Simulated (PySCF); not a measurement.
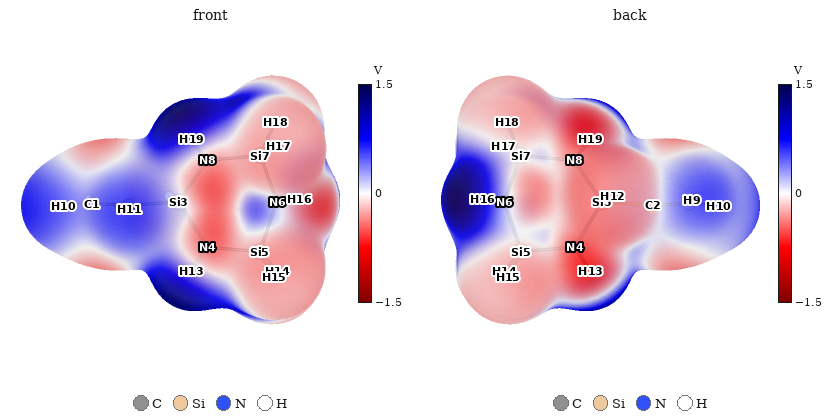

The picture shows: C$_{2}$H$_{11}$N$_{3}$Si$_{3}$ (SMILES C=C[SiH]1N[SiH2]N[SiH2]N1). The electrostatic potential painted on the density surface at 0.001 e/bohr³, seen from the front and from behind; the colour scale runs from red (negative) to blue (positive).

Geometry: PBE0-D3(BJ)/def2-SVP.

The calculation used wB97X-D/def2-SVPD, SCF density, gas phase (PySCF 2.14.0).

Input file:

```
{"job": {"kind": "uv", "xc": "wB97X-D", "basis": "def2-SVPD", "dynamic": true, "nstates": 6, "ntriplets": 0}, "charge": 0, "multiplicity": 1}
C      3.027453    -0.030288    -0.888106
C      1.996718     0.267485    -0.087823
Si     0.227095    -0.124461    -0.531628
N     -0.688513     1.361248    -0.591731
Si    -2.411881     1.470736    -0.440108
N     -2.930714    -0.139244    -0.031114
Si    -2.166949    -1.308290     1.008067
N     -0.467935    -1.146625     0.700763
H      2.878530    -0.532637    -1.851580
H      4.064756     0.207894    -0.625742
H      2.208132     0.771004     0.866172
H      0.246437    -0.808531    -1.862788
H     -0.146313     2.218892    -0.635667
H     -2.743497     2.515815     0.582169
H     -3.142569     1.839445    -1.695331
H     -3.766278    -0.462888    -0.508134
H     -2.419442    -1.103465     2.471382
H     -2.753245    -2.639098     0.645871
H      0.185980    -1.623526     1.314364
```

Run with:

```sh
OMP_NUM_THREADS=1 python probes_run.py task.json out
```

Where is the surface potential most negative and most positive?

Answer. The most negative region (about −0.6 V) lies over N4 and N8, the most positive (about +1.4 V) over H13, H16 and H19.

What dipole moment does the calculation give?

Answer. Its dipole moment is 1.13 D.

Run time: the TDDFT wB97X-D/def2-SVPD run behind this (19 atoms in its input) took 88 s (wall time) on one thread of AMD EPYC 7R43, with a peak memory of 1.3 GiB. The host was shared with other jobs, which can slow a run.
